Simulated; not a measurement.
# Single-point calculation of LuSb

System: LuSb (F-43m, 2 atoms in the cell).
Method: DFT PBEsol, scalar-relativistic, plane waves, PAW, no spin polarisation.

The structure was built on a prototype by a generator; it need not be a known phase. Figures and captions count atoms from 1; the log counts them from 0 in places.

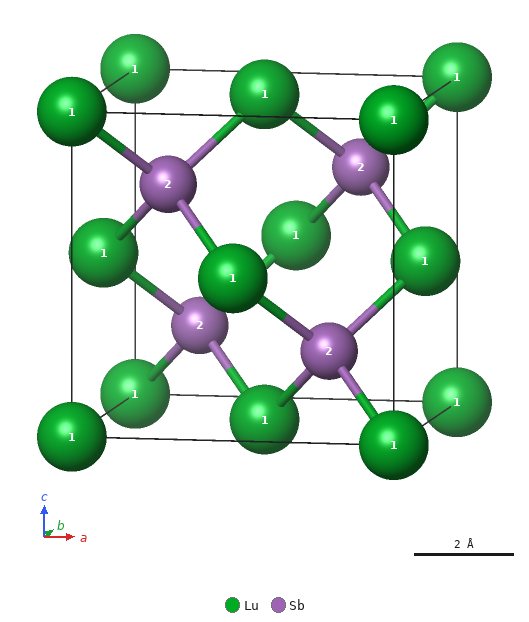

Fig. 1: The structure (ball-and-stick view of the cell 4 times as large as that of the calculation, set on its symmetry axes, seen slightly off an axis; atoms are numbered from 1 in the order of the input). An atom can appear more than once, as a periodic image. Near neighbours in the periodic cell (some may lie outside the picture): Lu has 4 Sb at 2.88 Å; Sb has 4 Lu at 2.88 Å.

Input file:
```yaml
crystal:
  lattice:
    - [0.0, 3.3224660471, 3.3224660471]
    - [3.3224660471, 0.0, 3.3224660471]
    - [3.3224660471, 3.3224660471, 0.0]
  atoms:
    - { symbol: Lu, position: [0.0, 0.0, 0.0] }
    - { symbol: Sb, position: [0.25, 0.25, 0.25] }
basis:
  ecutwfc: 420
  ecutrho_ratio: 4
kpoints:
  mp_grid: { grid: [10, 10, 10] }
hamiltonian:
  xc: pbesol
scf:
  occupations: { method: gaussian, width: 0.05 }
output:
  forces: true
  stress: true
  eigenvalues: true
```

Machine: 4 threads of Arm Neoverse V1, 112 GiB of memory available, shared host.

Run as:
```bash
dft run input.yaml --threads 4 --pin off --max-ram 9216MiB --backend cpu --events-out ev --progress --plain --runs-dir out
```

Log:
```
Engine: dft, aarch64-unknown-linux-gnu
Pseudopotentials: kind: paw
Pseudopotential: Lu, paw, valence charge 25, recommended cutoff 420 eV (normal), Lu.paw
Pseudopotential: Sb, paw, valence charge 15, recommended cutoff 420 eV (normal), Sb.paw
Functional definition: PBEsol
  exchange = pbesol_x
  correlation = pbesol_c
Crystal: 2 atoms, lattice volume = 73.352 Å³
Basis set: ecut = 420 eV, 1459 PW (Γ), exchange–correlation on 64×64×64 points (8 copies of the dense FFT grid, shifted against one another)
Bands: 24, of which v1, the nominal top of the filled ones, is band 20 counted from 1 (19 counted from 0)
Symmetry: 24 space group operations
Space group: F-43m (ITA 216), of the structure as read, at distance tolerance 4.2e-5 Å
k-points: 47 of 1000 (time reversal used)
Non-local potential: Lu, projectors of the file, l = 0: 3, l = 1: 2, l = 2: 2, l = 3: 3
Non-local potential: Sb, projectors of the file, l = 0: 2, l = 1: 2, l = 2: 2, l = 3: 2
PAW form: soft (Blöchl's): semilocal exchange-correlation on the pseudo side does not see the compensation charge
PAW frozen core: Lu, regenerated for the run's functional, and the local potential with it (the file was generated under x = pbe(κ = 0.804, μ = 0.2195149727645171), c = pbe(β = 0.06672455060314922))
PAW frozen core: Sb, regenerated for the run's functional, and the local potential with it (the file was generated under x = pbe(κ = 0.804, μ = 0.2195149727645171), c = pbe(β = 0.06672455060314922))
PAW one-centre angular grid: Lu, 590 points (default); XC on 64 Gauss nodes
PAW one-centre angular grid: Sb, 590 points (default); XC on 64 Gauss nodes
Initial density: superposition of atomic densities (neutral atoms: chi_scale 0, normalization atom), corrected by the library's trained network
Initial wavefunctions: pseudopotential atomic-orbital guess
Functional: x = pbesol(κ = 0.804, μ = 0.12345679012345678), c = pbesol(β = 0.046)
SCF iter   1: F=—  HF=-21020.407072 eV  |F-HF|=—  |Δ(HF+E_count)|=         —  Δρ=3.38e-3  dr2=9.54e-3  ethr=1.77e-3  ⟨swp⟩=5.6  Hψ=5688  notcnv=0
preconditioner: auto → none  [insulator: Δε(μ)=1.357 eV  Ē_g=16.773 eV  σ=0.050 eV  W_gap=1.00  n_scr=14 (ndim 8)  ℏωp=26.7 eV  f_vac=0.142  D(μ)=0.00/eV (n_scr^D=0)  ε∞_Penn≈3.5]
SCF iter   2: F=—  HF=-21020.404701 eV  |F-HF|=—  |Δ(HF+E_count)|=   2.37e-3  Δρ=1.38e-3  dr2=1.06e-3  ethr=2.39e-5  ⟨swp⟩=3.2  Hψ=3039  notcnv=0
SCF iter   3: F=—  HF=-21020.404896 eV  |F-HF|=—  |Δ(HF+E_count)|=   1.94e-4  Δρ=7.03e-4  dr2=3.35e-4  ethr=2.64e-6  ⟨swp⟩=3.0  Hψ=2408  notcnv=0
SCF iter   4: F=—  HF=-21020.404770 eV  |F-HF|=—  |Δ(HF+E_count)|=   1.26e-4  Δρ=2.96e-4  dr2=5.00e-5  ethr=8.38e-7  ⟨swp⟩=3.0  Hψ=2706  notcnv=0
SCF iter   5: F=—  HF=-21020.404793 eV  |F-HF|=—  |Δ(HF+E_count)|=   2.36e-5  Δρ=6.48e-5  dr2=4.97e-6  ethr=1.25e-7  ⟨swp⟩=2.0  Hψ=1817  notcnv=0
SCF iter   6: F=-21020.404792 eV  HF=-21020.404792 eV  |F-HF|=7.09e-8  |Δ(HF+E_count)|=   9.26e-7  Δρ=1.36e-5  dr2=9.75e-8  ethr=2.50e-10  ⟨swp⟩=8.0  Hψ=9088  notcnv=0
SCF 1 converged in 6 iterations: F = -21020.404792 eV  dr2 = 9.75e-8
  greatest PAW one-centre occupation: 0.998 electrons in one spin orbital (limit 2), on the Lu atom at site 0 (counted from 0), in its partial waves of l = 0
```

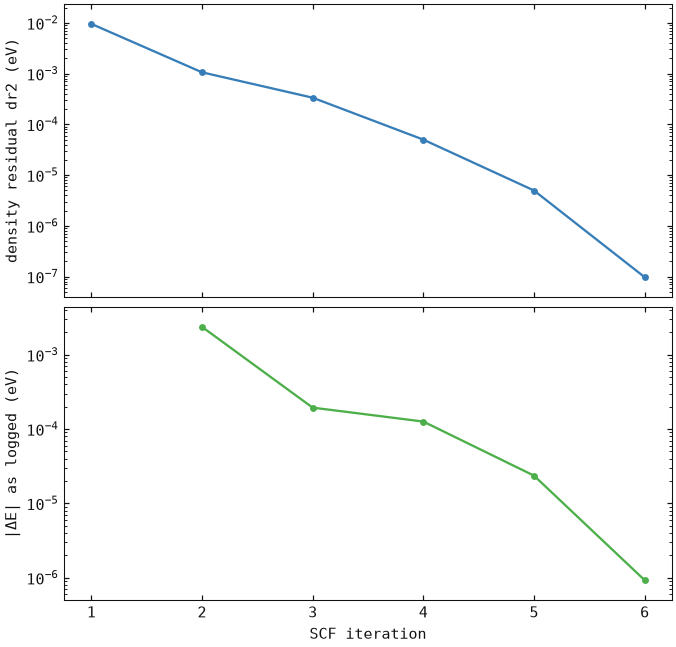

Fig. 2: Convergence of the self-consistent field: density residual dr2 and size of the energy change against the SCF iteration. The residual falls at every step.

```
SCF converged after 6 iterations
Free energy (F): -21020.404792 eV
Harris-Foulkes:  -21020.404792 eV  (|F-HF|=7.09e-8)
Internal energy: -21020.404792 eV  (E = F + TS)
E sigma→0 (E₀):  -21020.404792 eV
Fermi energy:    8.081358 eV
--- Per-component energies (eV) ---
  E_band       = -322.698083
  E_kinetic    = 627.237770
  E_local      = -9829.193557  (includes V_loc(G=0)·N_el)
  E_nonlocal   = 948.720047
  E_hartree    = 4216.464622
  E_xc         = -353.654369
  E_vxc        = -353.762461  (∫ρ·V_xc dr)
  E_paw        = -11757.260519  (= ΣΔE_a)
  E_vpaw       = -148.660838  (= ΣTr[D̂ρ^β])
  E_aug_tail   = 0.000033  (compensation charges beyond the density's cutoff)
  E_ewald      = -4874.242844
  E_core_change = 1.524025  (= ΣΔE_core)
  E_smearing   = -0.000000  (= −TS)
  E_closure    = 0.000000  (closes the sum)
  Σ components = -21020.404792   (vs F -21020.404792, Δ=0.00e0)
--- Forces (eV/Å), atoms counted from 1 ---
  atom   1  Lu     0.00000000    -0.00000000     0.00000000
  atom   2  Sb    -0.00000000     0.00000000     0.00000000
  max |Σ_I F_I| component: 2.27e-16 eV/Å
--- Stress (GPa, compression-positive) ---
        2.039487       0.000000      -0.000000
       -0.000000       2.039487       0.000000
       -0.000000       0.000000       2.039487
  P = ⅓ Tr σ = 2.0395 GPa (20.395 kbar)
--- Band table (eV; the first three rows and the last of 47) ---
  k-point 0: bands = ["-48.2719", "-19.4188", "-19.4188", "-19.4188", "-19.2494", "-19.2494", "-18.8009", "-18.8009", "-18.8009", "-1.0716", "2.9836", "2.9836", "2.9836", "3.0036", "3.0036", "3.0036", "3.0164", "6.9079", "6.9079", "6.9079", "10.3686", "10.6094", "10.6094", "14.3108"]
  k-point 1: bands = ["-48.2719", "-19.4164", "-19.4164", "-19.4091", "-19.2495", "-19.2495", "-18.8135", "-18.8035", "-18.8035", "-1.0040", "2.9837", "2.9842", "2.9842", "3.0027", "3.0027", "3.0037", "3.0171", "6.6478", "6.9369", "6.9369", "10.5482", "10.5482", "10.7594", "13.6633"]
  k-point 2: bands = ["-48.2718", "-19.4102", "-19.4102", "-19.3817", "-19.2496", "-19.2496", "-18.8488", "-18.8107", "-18.8107", "-0.8185", "2.9842", "2.9856", "2.9856", "3.0005", "3.0005", "3.0038", "3.0183", "6.1177", "7.0068", "7.0068", "10.4598", "10.4598", "11.5551", "12.4922"]
  k-point 46: bands = ["-48.2716", "-19.3694", "-19.3617", "-19.2716", "-19.2579", "-19.2508", "-18.9677", "-18.8703", "-18.8616", "0.0424", "2.9723", "2.9891", "2.9952", "2.9964", "2.9972", "2.9989", "3.0118", "5.4941", "6.2766", "7.2312", "9.0262", "10.5238", "10.9922", "11.6600"]
```

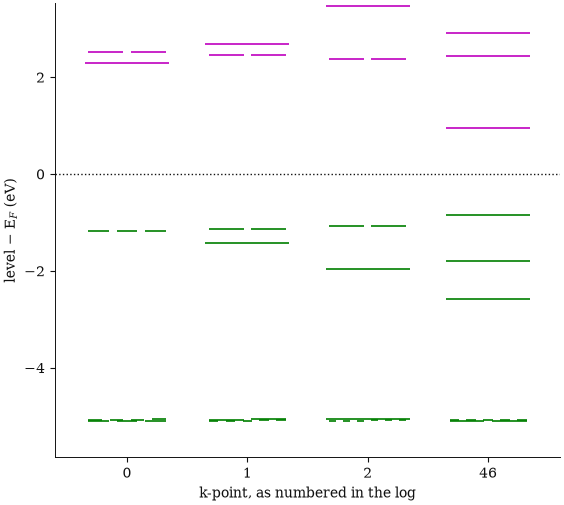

Fig. 3: Kohn–Sham levels near the Fermi level (dotted) at the few k-points that the log prints; levels within 0.02 eV of each other stand side by side. Among these points the highest filled and lowest empty levels are 1.79 eV apart; the gap on the full mesh, 1.38 eV, has an edge at a point that isn't printed.

Summary:

```tsv
quantity	value
outcome	converged
space group (tolerance 0.01 Å)	F-43m (216)
electrons treated	40
free energy	−21020.4048 eV
Fermi energy	8.081 eV
gap on the k-point mesh	1.38 eV
pressure	2.04 GPa
largest force (length of the vector)	under 0.001 eV/Å
wall time	3.2 s (CPU time 12 s)
peak memory	0.44 GiB
```
